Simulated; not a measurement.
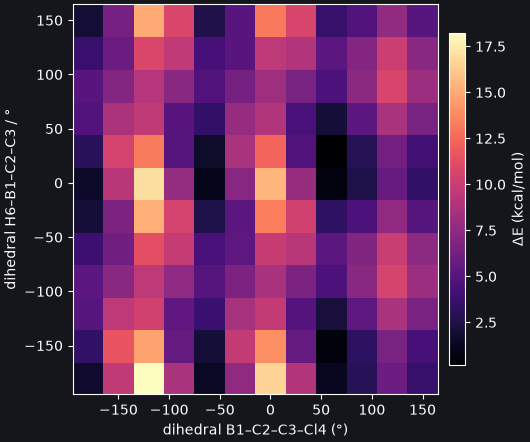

Energy landscape of C₂H₅BBrCl, SMILES BCC(Cl)Br. First axis: dihedral B1–C2–C3–Cl4. Second axis: dihedral H6–B1–C2–C3. Nothing is relaxed (all other coordinates rigid). The scan uses a 12 × 12 grid. Points are written as (first, second). Energies are in kcal/mol, from the relaxed molecule at the same level. Energies and slopes of some neighbouring points disagree (a jump in structure or state, or too coarse a mesh). Theory: RHF/def2-SVP.

In the figure: one coloured cell a grid point. 

Where are the lowest and the highest points?

The lowest grid point is at (60°, 30°), 0.18 kcal/mol from the relaxed molecule at the same level. Some other grid points that lie below all their computed neighbours, which need not make them true minima: (60°, −150°) (0.47 kcal/mol higher); (−60°, 0°) (0.9 kcal/mol higher); (−60°, −180°) (1.2 kcal/mol higher). The highest grid point, (−120°, −180°), lies 18.0 kcal/mol above the lowest.

Grid values (kcal/mol):

```csv
"dihedral H6–B1–C2–C3 ↓, dihedral B1–C2–C3–Cl4 →",−180,−150,−120,−90,−60,−30,0,30,60,90,120,150
150,1.9,6.4,15.0,10.8,2.6,5.1,13.2,10.7,3.6,4.7,7.6,5.0
120,3.7,5.9,10.8,9.6,4.3,5.1,9.5,9.0,5.2,7.0,10.0,7.3
90,5.1,7.0,9.2,7.2,4.7,6.4,8.2,6.5,4.5,7.4,10.7,8.1
60,4.7,8.8,9.7,5.1,3.4,7.8,9.0,4.5,2.1,5.2,8.7,6.5
30,3.0,10.5,13.2,4.9,1.6,8.7,12.4,4.7,0.2,2.9,6.2,4.1
0,1.6,9.3,17.0,7.8,1.0,7.2,15.4,7.9,0.7,2.5,5.7,3.4
−30,2.0,6.7,15.1,10.5,2.5,5.2,13.3,10.4,3.3,4.5,7.5,5.0
−60,3.9,6.1,11.3,9.8,4.4,5.3,9.9,9.3,5.2,6.9,10.0,7.4
−90,5.2,7.3,9.5,7.5,4.9,6.7,8.6,6.7,4.5,7.2,10.5,8.1
−120,5.0,9.5,10.3,5.4,3.8,8.6,9.7,4.9,2.2,5.3,8.7,6.5
−150,3.4,11.6,14.8,5.6,2.1,9.7,14.0,5.6,0.7,3.2,6.5,4.3
−180,1.7,9.7,18.2,8.7,1.4,7.6,16.6,9.0,1.3,2.9,6.0,3.6
```

Each point was launched as `dft run input.yaml --threads 1 --pin off --max-ram 2560MiB --backend cpu --events-out ev --progress --plain --runs-dir out`. Time for the 144 points that were run: 10 min on 1 thread of Arm Neoverse V1 (shared host).
